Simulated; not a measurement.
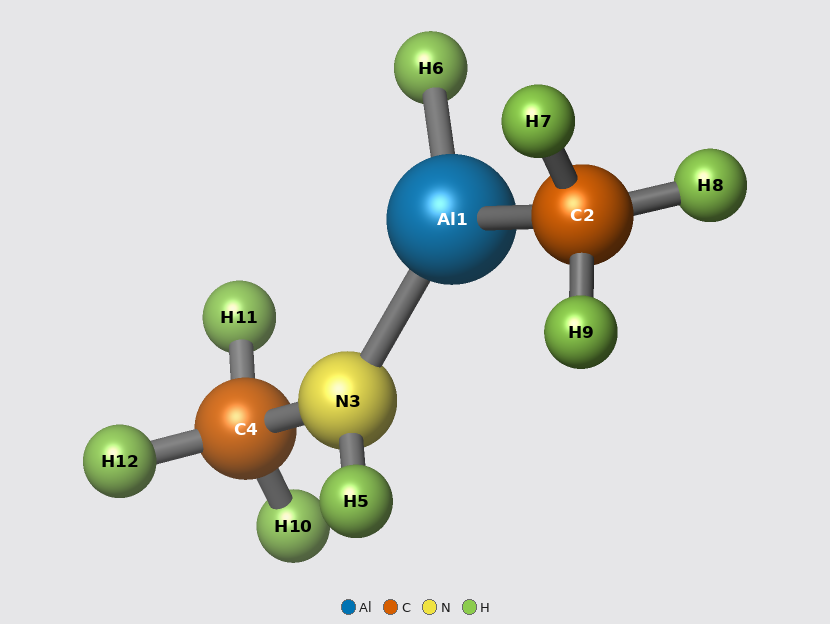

Numbered structure. The geometry was computed by an optimisation with PBE0-D4/def2-TZVP.

### How are the neighbours of atom 3 arranged?

N3 has 3 neighbours (Al1 at 1.77, C4 at 1.45, H5 at 1.01 Å); the arrangement is trigonal planar.

### Describe the coordination of atom 2.

C2 has 4 neighbours (Al1 at 1.95, H7 at 1.09, H8 at 1.09, H9 at 1.09 Å); the arrangement is tetrahedral.

### What is the geometry at Al1?

Al1 has 3 neighbours (C2 at 1.95, N3 at 1.77, H6 at 1.59 Å); the arrangement is trigonal planar.

### Describe the coordination of atom 4.

C4 has 4 neighbours (N3 at 1.45, H10 at 1.10, H11 at 1.09, H12 at 1.10 Å); the arrangement is tetrahedral.

### What is the dihedral angle C2–Al1–N3–C4?

180° in size, that is anti.

Time and hardware: the PBE0-D4/def2-TZVP run behind this (12 atoms in its input) took 28 s on 4 threads (processor not recorded). The program was a development build.
